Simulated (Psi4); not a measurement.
## Geometry relaxation, with input and output: HfH₂O₂F₂ (part 1 of 3)

System: HfH₂O₂F₂, SMILES [OH][Hf]([OH])([F])[F].
Method: PBE0/def2-TZVP, RKS, dispersion D4 (Psi4 1.11).

The run did not end well. The geometry comes from this level: lowest step of an unfinished PBE/def2-SVP relaxation.

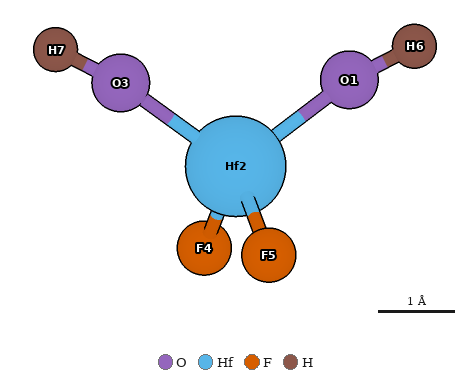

**Figure 1.** The starting structure (ball-and-stick view, seen at a tilt; atoms are numbered from 1 in the order of the input). Sticks mark near contacts. Bond lengths as drawn: F–Hf 1.93 Å, Hf–O 1.93 to 1.94 Å and H–O 0.97 Å.

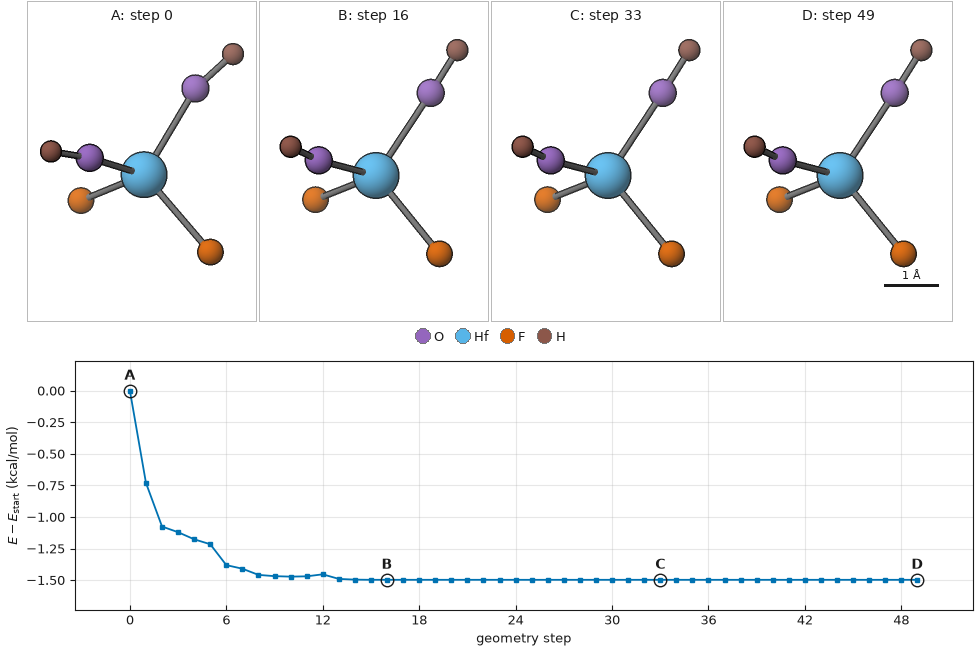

**Figure 2.** Frames of the relaxation (ball-and-stick view, seen at a tilt) above the curves, on which the letters mark them (steps are counted from 0).

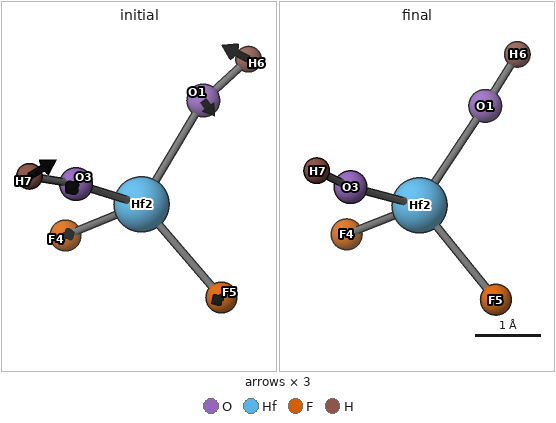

**Figure 3.** Before (left) and after (right) the relaxation, at one scale (ball-and-stick view, seen at a tilt). The black arrows give the displacements, magnified 3 times. The relaxation stopped without meeting its thresholds, so the last structure isn't shown to be converged. Over 49 geometry steps the energy falls by 1.50 kcal/mol. The largest force component goes from 0.71 to 0.0092 eV/Å. The largest moves after the best rigid fit, 0.17 Å, are those of H6 and H7. Largest moves by element: H 0.17 Å, O 0.11 Å, F 0.08 Å, Hf 0.02 Å. Among the contacts that change: Hf2–O3 1.939 → 1.909 Å, O1–Hf2 1.935 → 1.909 Å, O1–H6 0.970 → 0.951 Å, Hf2–F4 1.928 → 1.916 Å. Among the angles that change: Hf2–O3–H7 163.3° → 172.9°, O1–Hf2–O3 108.9° → 112.1°. (Atoms are counted from 1 in the order of the input.)

The input and output of the run follow.

Input (job.inp)
```
memory 5500 mb

molecule {
  0 1
  O     -1.332580     0.550651     1.022536
  Hf    -0.005114     0.014762    -0.278944
  O      1.434269    -0.908447     0.635547
  F     -0.813841    -1.146693    -1.587706
  F      0.682003     1.565886    -1.193987
  H     -1.918226     1.075583     1.590136
  H      2.057695    -1.586425     0.940337
  symmetry c1
}

set {
  basis                   def2-TZVP
  scf_type                df
  geom_maxiter            50
  max_force_g_convergence 0.0002
}

e = opt('pbe0-d4')
print_variables()
```

Command:
```bash
psi4 job.inp job.out -n 2
```

Output
```
Psi4 1.11 release

gradient() will perform analytic gradient computation.

   => Loading Basis Set <=

    Name: DEF2-TZVP
    Role: ORBITAL
    Keyword: BASIS

    !!!  WARNING: ECP capability is in beta. Please check occupations closely.  !!!

   => PBE0-D4(BJ,EEQ)ATM: Empirical Dispersion <=

        a1 =       0.400856
        a2 =       5.029288
       alp =      16.000000
        s6 =       1.000000
        s8 =       1.200655
        s9 =       1.000000
        ga =       3.000000
        gc =       2.000000
        wf =       6.000000

         ---------------------------------------------------------
                                   SCF
                              RKS Reference
                        2 Threads,   5245 MiB Core
         ---------------------------------------------------------

  ==> Geometry <==

    Molecular point group: c1
    Full point group: C1

    Geometry (in Angstrom), charge = 0, multiplicity = 1:

       Center              X                  Y                   Z               Mass
    ------------   -----------------  -----------------  -----------------  -----------------
         O           -1.325999731842     0.533256147857     1.316133567915    15.994914619570
         HF           0.001466268158    -0.002632852143     0.014653567915   179.946557000000
         O            1.440849268158    -0.925841852143     0.929144567915    15.994914619570
         F           -0.807260731842    -1.164087852143    -1.294108432085    18.998403162730
         F            0.688583268158     1.548491147857    -0.900389432085    18.998403162730
         H           -1.911645731842     1.058188147857     1.883733567915     1.007825032230
         H            2.064275268158    -1.603819852143     1.233934567915     1.007825032230

  Running in c1 symmetry.

  Rotational constants: A =      0.09175  B =      0.09125  C =      0.09003 [cm^-1]
  Rotational constants: A =   2750.66362  B =   2735.63463  C =   2698.92896 [MHz]
  Nuclear repulsion =  204.580035406116849

  Charge       = 0
  Multiplicity = 1
  Electrons    = 48
  Nalpha       = 24
  Nbeta        = 24

  ==> Algorithm <==

  SCF Algorithm Type is DF.
  DIIS enabled.
  MOM disabled.
  Fractional occupation disabled.
  Guess Type is SAD.
  Energy threshold   = 1.00e-08
  Density threshold  = 1.00e-08
  Integral threshold = 1.00e-12

  ==> Primary Basis <==

  Basis Set: DEF2-TZVP
    Blend: DEF2-TZVP
    Number of shells: 66
    Number of basis functions: 176
    Number of Cartesian functions: 202
    Spherical Harmonics?: true
    Max angular momentum: 3

  Core potential: DEF2-TZVP
    Number of shells: 4
    Number of ECP primitives: 10
    Number of ECP core electrons: 60
    Max angular momentum: 3

  ==> DFT Potential <==

   => LibXC <=

    Version 7.1.2

   => Composite Functional: PBE0-D4BJEEQATM <=

    PBE0-d4bjeeqatm Hyb-GGA Exchange-Correlation Functional

    Deriv               =              1
    GGA                 =           TRUE
    Meta                =          FALSE

    Exchange Hybrid     =           TRUE
    MP2 Hybrid          =          FALSE

   => Exchange Functionals <=

    0.7500   Perdew, Burke & Ernzerhof

   => Exact (HF) Exchange <=

    0.2500               HF

   => Correlation Functionals <=

    1.0000   Perdew, Burke & Ernzerhof

   => LibXC Density Thresholds  <==

    XC_HYB_GGA_XC_PBEH:  1.00E-15

   => Molecular Quadrature <=

    Radial Scheme          =       TREUTLER
    Pruning Scheme         =           NONE
    Nuclear Scheme         =       TREUTLER

    Blocking Scheme        =         OCTREE
    BS radius alpha        =              1
    Pruning alpha          =              1
    Radial Points          =             75
    Spherical Points       =            302
    Total Points           =         153004
    Total Blocks           =           1217
    Max Points             =            256
    Max Functions          =            167
    Weights Tolerance      =       1.00E-15

   => Loading Basis Set <=

    Name: (DEF2-TZVP AUX)
    Role: JKFIT
    Keyword: DF_BASIS_SCF

  ==> Integral Setup <==

  DFHelper Memory: AOs need 0.132 GiB; user supplied 3.367 GiB.
  SCF_SUBTYPE=INCORE selected. In-core MEM_DF algorithm will be used.
  Using in-core AOs.

  ==> MemDFJK: Density-Fitted J/K Matrices <==

    J tasked:                   Yes
    K tasked:                   Yes
    wK tasked:                   No
    Memory [MiB]:              3447
    Algorithm:                 Core
    Schwarz Cutoff:           1E-12
    Mask sparsity (%):       9.0780
    Fitting Condition:        1E-10

   => Auxiliary Basis Set <=

  Basis Set: (DEF2-TZVP AUX)
    Blend: DEF2-UNIVERSAL-JKFIT
    Number of shells: 157
    Number of basis functions: 571
    Number of Cartesian functions: 753
    Spherical Harmonics?: true
    Max angular momentum: 6

  Cached 100.0% of DFT collocation blocks in 0.475 [GiB].

  Minimum eigenvalue in the overlap matrix is 3.0178006846E-03.
  Reciprocal condition number of the overlap matrix is 5.9930174860E-04.
    Using symmetric orthogonalization.

  ==> Pre-Iterations <==

  SCF Guess: Superposition of Atomic Densities via on-the-fly atomic UHF (no occupation information).

   -------------------------
    Irrep   Nso     Nmo
   -------------------------
     A        176     176
   -------------------------
    Total     176     176
   -------------------------

  ==> Iterations <==

                           Total Energy        Delta E     RMS |[F,P]|

   @DF-RKS iter SAD:  -398.10639544195283   -3.98106e+02   0.00000e+00
   @DF-RKS iter   1:  -398.92799664895648   -8.21601e-01   7.16116e-03 DIIS/ADIIS
   @DF-RKS iter   2:  -396.98166192282162    1.94633e+00   1.46448e-02 DIIS/ADIIS
   @DF-RKS iter   3:  -399.44487740567229   -2.46322e+00   1.25438e-03 DIIS/ADIIS
   @DF-RKS iter   4:  -399.46375990134385   -1.88825e-02   5.07960e-04 DIIS/ADIIS
   @DF-RKS iter   5:  -399.46605936807305   -2.29947e-03   2.37814e-04 DIIS/ADIIS
   @DF-RKS iter   6:  -399.46662459957287   -5.65231e-04   3.91388e-05 DIIS
   @DF-RKS iter   7:  -399.46664167103427   -1.70715e-05   5.91387e-06 DIIS
   @DF-RKS iter   8:  -399.46664203705279   -3.66019e-07   1.26532e-06 DIIS
   @DF-RKS iter   9:  -399.46664204633646   -9.28367e-09   8.46428e-07 DIIS
   @DF-RKS iter  10:  -399.46664205412975   -7.79329e-09   9.76218e-08 DIIS
   @DF-RKS iter  11:  -399.46664205424366   -1.13914e-10   1.38173e-08 DIIS
   @DF-RKS iter  12:  -399.46664205424582   -2.16005e-12   2.60385e-09 DIIS
  Energy and wave function converged.

  ==> Post-Iterations <==

   Electrons on quadrature grid:
      Ntotal   =   48.0000267845 ; deviation = 2.678e-05

    Orbital Energies [Eh]
    ---------------------

    Doubly Occupied:

       1A    -24.736446     2A    -24.736364     3A    -19.211286
       4A    -19.210537     5A     -2.531090     6A     -1.386832
       7A     -1.381546     8A     -1.373693     9A     -1.152843
      10A     -1.138274    11A     -0.997941    12A     -0.990615
      13A     -0.531131    14A     -0.524837    15A     -0.453305
      16A     -0.451501    17A     -0.433664    18A     -0.432014
      19A     -0.421620    20A     -0.412799    21A     -0.373212
      22A     -0.357963    23A     -0.354078    24A     -0.341929

    Virtual:

      25A     -0.015125    26A      0.011415    27A      0.015356
      28A      0.017881    29A      0.039714    30A      0.045582
      31A      0.050983    32A      0.070981    33A      0.124828
      34A      0.158945    35A      0.181201    36A      0.184941
      37A      0.199841    38A      0.201586    39A      0.211593
      40A      0.213002    41A      0.216420    42A      0.440298
      43A      0.446262    44A      0.511385    45A      0.519507
      46A      0.525695    47A      0.531119    48A      0.551588
      49A      0.581214    50A      0.585991    51A      0.594090
      52A      0.631166    53A      0.655058    54A      0.703529
      55A      0.723219    56A      0.749732    57A      0.767399
      58A      0.790482    59A      0.806753    60A      0.836658
      61A      0.838764    62A      0.867402    63A      0.868414
      64A      0.871936    65A      0.916051    66A      0.935050
      67A      0.942606    68A      0.995725    69A      1.016673
      70A      1.063091    71A      1.218958    72A      1.252446
      73A      1.255790    74A      1.337955    75A      1.344330
      76A      1.416047    77A      1.455887    78A      1.496688
      79A      1.497200    80A      1.563710    81A      1.617443
      82A      1.635898    83A      1.660671    84A      1.745970
      85A      1.778481    86A      1.987322    87A      1.989762
      88A      2.021934    89A      2.032734    90A      2.188680
      91A      2.197526    92A      2.217151    93A      2.219660
      94A      2.273965    95A      2.280868    96A      2.316748
      97A      2.325675    98A      2.495782    99A      2.505849
     100A      2.575748   101A      2.586898   102A      2.677208
     103A      2.697461   104A      2.700895   105A      2.713594
     106A      2.762036   107A      2.830876   108A      3.224764
     109A      3.272373   110A      3.278281   111A      3.337689
     112A      3.348129   113A      3.458162   114A      3.566773
     115A      3.612627   116A      3.790149   117A      3.803243
     118A      3.958887   119A      3.984194   120A      5.096518
     121A      5.113738   122A      5.116338   123A      5.130685
     124A      5.139017   125A      5.140038   126A      5.140583
     127A      5.147294   128A      5.443108   129A      5.446656
     130A      5.521015   131A      5.530851   132A      6.245016
     133A      6.249741   134A      6.263535   135A      6.274490
     136A      6.400050   137A      6.420041   138A      6.522462
     139A      6.547592   140A      6.591473   141A      6.598680
     142A      6.889539   143A      6.889972   144A      6.891936
     145A      6.901206   146A      6.901857   147A      6.902317
     148A      6.903280   149A      6.907515   150A      6.908786
     151A      6.909820   152A      6.916614   153A      6.919081
     154A      6.919997   155A      6.927806   156A      7.147997
     157A      7.170759   158A      8.306195   159A      8.309092
     160A      8.319802   161A      8.334250   162A      8.481058
     163A      8.486673   164A      8.488845   165A      8.495586
     166A      8.715533   167A      8.723975   168A     38.954432
     169A     40.208060   170A     41.188047   171A     43.535817
     172A     43.568484   173A     56.854311   174A     56.902024
     175A     79.267692   176A    742.671382

    Final Occupation by Irrep:
              A
    DOCC [    24 ]
    NA   [    24 ]
    NB   [    24 ]

  @DF-RKS Final Energy:  -399.46664205424582

   => Energetics <=

    Nuclear Repulsion Energy =            204.5800354061168491
    One-Electron Energy =                -976.1307018447316750
    Two-Electron Energy =                 405.9554246226254008
    DFT Exchange-Correlation Energy =     -33.8680735067786856
    Empirical Dispersion Energy =          -0.0033267314777268
    VV10 Nonlocal Energy =                  0.0000000000000000
    Total Energy =                       -399.4666420542458241

Computation Completed

Properties will be evaluated at   0.000000,   0.000000,   0.000000 [a0]

Properties computed using the SCF density matrix

 Multipole Moments:

 ------------------------------------------------------------------------------------
     Multipole            Electronic (a.u.)      Nuclear  (a.u.)        Total (a.u.)
 ------------------------------------------------------------------------------------

 L = 1.  Multiply by 2.5417464519 to convert [e a0] to [Debye]
 Dipole X            :          0.0073087            0.0395404            0.0468491
 Dipole Y            :          0.3192744           -0.4880821           -0.1688077
 Dipole Z            :         -1.8632193            2.8445202            0.9813009
 Magnitude           :                                                    0.9968161

 ------------------------------------------------------------------------------------

	total time  =          9 seconds =       0.15 minutes

         ------------------------------------------------------------
                                   SCF GRAD
         ------------------------------------------------------------

  ==> Geometry <==

    Molecular point group: c1
    Full point group: C1

    Geometry (in Angstrom), charge = 0, multiplicity = 1:

       Center              X                  Y                   Z               Mass
    ------------   -----------------  -----------------  -----------------  -----------------
         O           -1.325999731842     0.533256147857     1.316133567915    15.994914619570
         HF           0.001466268158    -0.002632852143     0.014653567915   179.946557000000
         O            1.440849268158    -0.925841852143     0.929144567915    15.994914619570
         F           -0.807260731842    -1.164087852143    -1.294108432085    18.998403162730
         F            0.688583268158     1.548491147857    -0.900389432085    18.998403162730
         H           -1.911645731842     1.058188147857     1.883733567915     1.007825032230
         H            2.064275268158    -1.603819852143     1.233934567915     1.007825032230

  Nuclear repulsion =  204.580035406116849

  ==> Basis Set <==

  Basis Set: DEF2-TZVP
    Blend: DEF2-TZVP
    Number of shells: 66
    Number of basis functions: 176
    Number of Cartesian functions: 202
    Spherical Harmonics?: true
    Max angular momentum: 3

  Core potential: DEF2-TZVP
    Number of shells: 4
    Number of ECP primitives: 10
    Number of ECP core electrons: 60
    Max angular momentum: 3

  ==> DFJKGrad: Density-Fitted SCF Gradients <==

    Gradient:                    1
    J tasked:                  Yes
    K tasked:                  Yes
    wK tasked:                  No
    Integrals threads:           2
    Memory [MiB]:             3933
    Schwarz Cutoff:          1E-12
    Fitting Condition:       1E-10

   => Auxiliary Basis Set <=

  Basis Set: (DEF2-TZVP AUX)
    Blend: DEF2-UNIVERSAL-JKFIT
    Number of shells: 157
    Number of basis functions: 571
    Number of Cartesian functions: 753
    Spherical Harmonics?: true
    Max angular momentum: 6

   => Molecular Quadrature <=

    Radial Scheme          =       TREUTLER
    Pruning Scheme         =           NONE
    Nuclear Scheme         =       TREUTLER
```

The Psi4 run behind this (7 atoms in its input) lasted 8.3 min of wall time on 2 threads of Intel Xeon Platinum 8259CL (Skylake/Cascade Lake). The host was shared with other jobs, which can slow a run.
